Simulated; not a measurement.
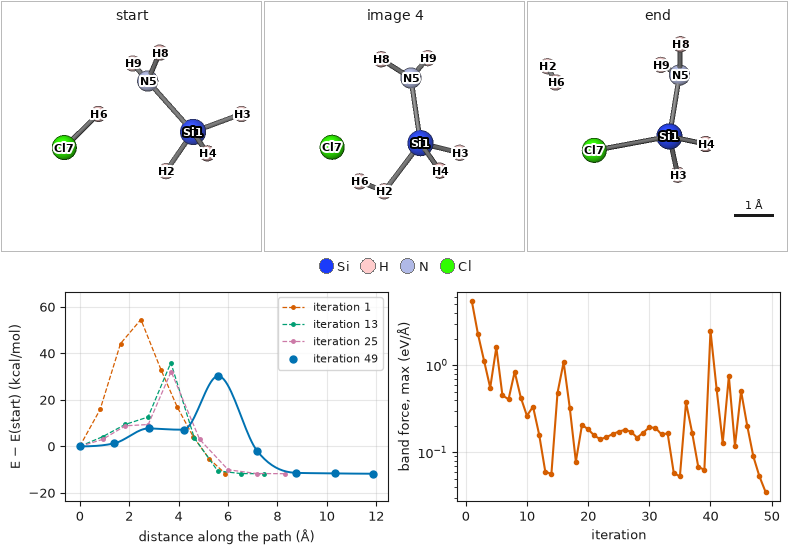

A nudged-elastic-band calculation for SiNH6Cl. Images are numbered from 0 (start) to 8 (end). The plot follows the band through its iterations. A ball-and-stick model, seen at a tilt.

Theory: UKS PBE-D4/def2-SVP. Settings: 7 movable images; climbing image; force threshold 0.05 eV/Å; iteration limit 60; starting path through a guess of the saddle point.

### Did the band converge, and can the barrier be trusted?

The run is converged, with reservations. The band converged in 49 iterations. The largest component of the band force went from 5.4 to 0.035 eV/Å. The climbing image converged on the top of the path. Its vibrational analysis gives one imaginary mode (712i cm⁻¹), as a transition state must have. The first iteration put the highest image at 54.6 kcal/mol. Forward barrier 30.3 kcal/mol, backward barrier 42.0 kcal/mol, with image 4 at the top; the reaction energy is −11.7 kcal/mol.

Wall-clock times: PBE-D4/def2-SVP vibrational analysis, 53 s; PBE-D4/def2-SVP path search (9 atoms), 9.3 min. They ran on 2 threads of Arm Neoverse V2. The times give a sense of scale, and aren't a controlled comparison. The hosts were shared with other jobs. The program was a development build.
